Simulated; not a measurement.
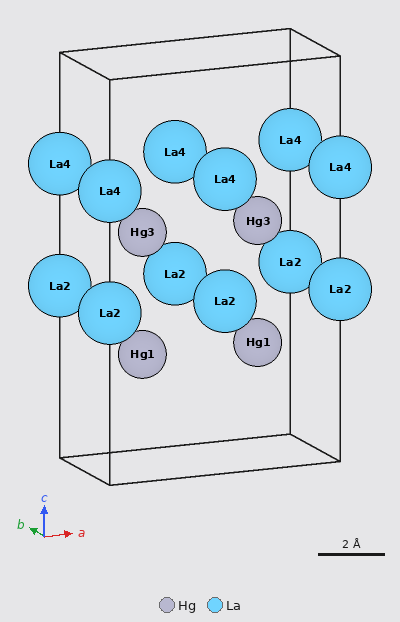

*The structure as given in the input (spheres-only view of the 2 × 1 repeat of the cell, with the vacuum cut short, seen slightly off an axis; atoms are numbered from 1 in the order of the input). An atom can appear more than once, as a periodic image.*

# LaHg: geometry relaxation

LaHg (slab, 4 atoms in the cell), set up with DFT, PBEsol, plane waves, norm-conserving potentials, spin-orbit coupling.

The input holds or restrains some coordinates. Forces given for the steps count only the free coordinates.

## Input file
```yaml
crystal:
  lattice:
    - [3.8369977981, 0.0, 0.0]
    - [0.0, 3.8369977981, 0.0]
    - [0.0, 0.0, 22.7554966972]
  atoms:
    - { symbol: Hg, position: [0.5, 0.5, 0.3735361224] }
    - { symbol: La, position: [0.0, 0.0, 0.4578453741] }
    - { symbol: Hg, position: [0.5, 0.5, 0.5421546259] }
    - { symbol: La, position: [0.0, 0.0, 0.6264638776] }
basis:
  ecutwfc: 420
kpoints:
  mp_grid: { grid: [8, 8, 1] }
hamiltonian:
  xc: pbesol
  pseudopotentials: { kind: nc }
scf:
  occupations: { method: gaussian, width: 0.1 }
  max_iter: 80
output:
  forces: true
  eigenvalues: true
relax:
  adjacent_minimum: "off"
  f_tol: 0.03
  max_steps: 70
  constraints: [{ sites: [0, 1] }]
efield:
  axis: 3
  dipole_correction: true
  ramp_width: 0.04
magnetization:
  spin_polarized: true
  spin_orbit: true
```

Run on 4 threads of Arm Neoverse V2, 24 GiB of memory available, shared host.

Run as:
```bash
dft run input.yaml --threads 4 --pin off --max-ram 10240MiB --backend cpu --events-out ev --progress --plain --runs-dir out
```

## Log
```
Error: 2 input errors — fix all and re-run
  1. inconsistent input (magnetization.spin_orbit, magnetization.noncollinear): true requires noncollinear: true — spin–orbit coupling acts on 2-spinor wavefunctions; set both flags
  2. inconsistent input (magnetization.spin_orbit, hamiltonian.pseudopotentials.kind): true requires a fully-relativistic hamiltonian.pseudopotentials.kind (nc_fr or paw_fr), or kind: all_electron without datasets and paw, which then solves Dirac's equation on LAPW. paw_fr resolves this project's PAW files (source: dft) by j as it reads them
```

## Outcome

```json
{"quantity": "outcome", "value": "refused by the program"}
```

## Diagnosis

The input was spoiled on purpose: spin-orbit coupling on scalar files (`magnetization` and `hamiltonian.pseudopotentials`). The program refused the input: “2 input errors — fix all and re-run 1. inconsistent input (magnetization.spin_orbit, magnetization.noncollinear): true requires noncollinear: true — spin–orbit coupling acts on 2-spinor wavefunctions; set both flags 2 …”

Run time: the run behind this (4 atoms in its input) lasted 0.02 s of wall time on 4 threads of Arm Neoverse V2. The machine was shared, and the program was a development build.
